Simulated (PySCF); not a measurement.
C₇H₁₅AlO

```xyz
24

C     3.3675    0.9869   -0.1780
C     2.0480    1.0249   -0.3632
C     1.2418   -0.0944   -0.9425
C     0.1738   -0.6474   -0.0114
C    -0.6284   -1.8101   -0.6062
C    -2.0822   -1.4792   -0.2808
C    -2.0745    0.0318   -0.3400
O    -0.8238    0.3760    0.2763
Al   -0.7579    1.5741    1.8618
H     3.9615    0.1078   -0.4519
H     3.9044    1.8341    0.2556
H     1.4918    1.9260   -0.0749
H     0.7389    0.2400   -1.8688
H     1.9022   -0.9315   -1.2244
H     0.6177   -0.9017    0.9631
H    -0.4794   -1.8444   -1.6977
H    -0.3038   -2.7766   -0.1971
H    -2.3433   -1.8049    0.7382
H    -2.7987   -1.9309   -0.9809
H    -2.0808    0.4121   -1.3757
H    -2.8689    0.5244    0.2358
H    -0.3894    2.9998    1.2231
H     0.3927    0.8191    2.6891
H    -2.2802    1.3750    2.3469
```

Geometry: PBE0-D3(BJ)/def2-SVP.

These are results of PBE0/def2-SVPD, SCF density, gas phase in PySCF, not measurements.

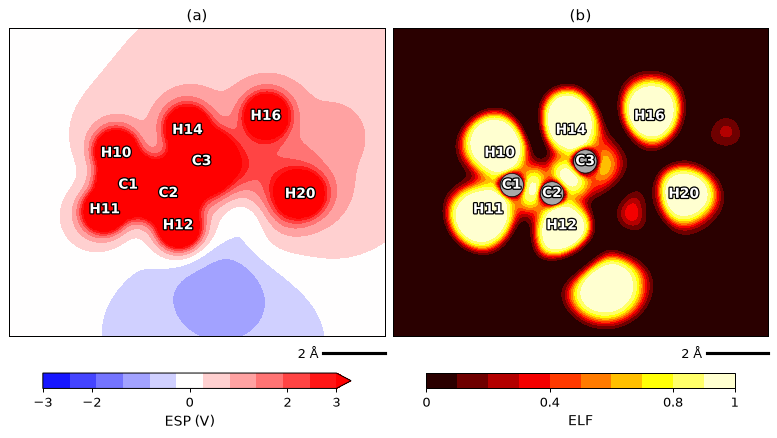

Figure 1. (a) electrostatic potential; (b) ELF on the plane of atoms C2, C1 and H10. Grey discs cover the atomic cores in the ELF map.

Describe what can be read from this map.

Answer. The plane passes through C and H nuclei. C–C (1.33 Å): the ELF peaks at about 0.95 between the atoms; a short, multiple covalent bond. C–H (1.09 Å): the ELF climbs to about 1 towards the hydrogen, as it does in any bond to H; a covalent bond by its length. C–C (1.50 Å): the ELF peaks at about 0.95 between the atoms (a covalent bond). In this plane, outside the dense part of the molecule, the potential is most negative (−1.2 V) near H22, which lies off the plane.

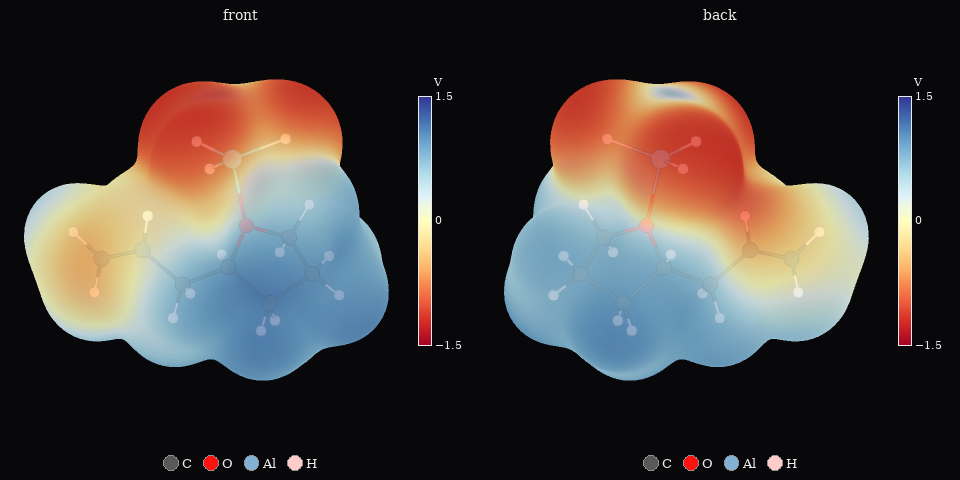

Figure 2. The electrostatic potential painted on the density surface at 0.001 e/bohr³, seen from the front and from behind; red is negative and blue positive.

Where is the surface potential most negative and most positive?

Answer. The most negative region (about −1.2 V, or −28 kcal/mol for a unit charge) lies over H22 and H23, the most positive (about +1.1 V, or +25 kcal/mol for a unit charge) over H13, H16, H19 and H20.

The TDDFT PBE0/def2-SVPD run behind this (24 atoms in its input) took 7.2 min of wall time on one thread of Arm Neoverse V2, with a peak memory of 1.4 GiB. The host was shared with other jobs.
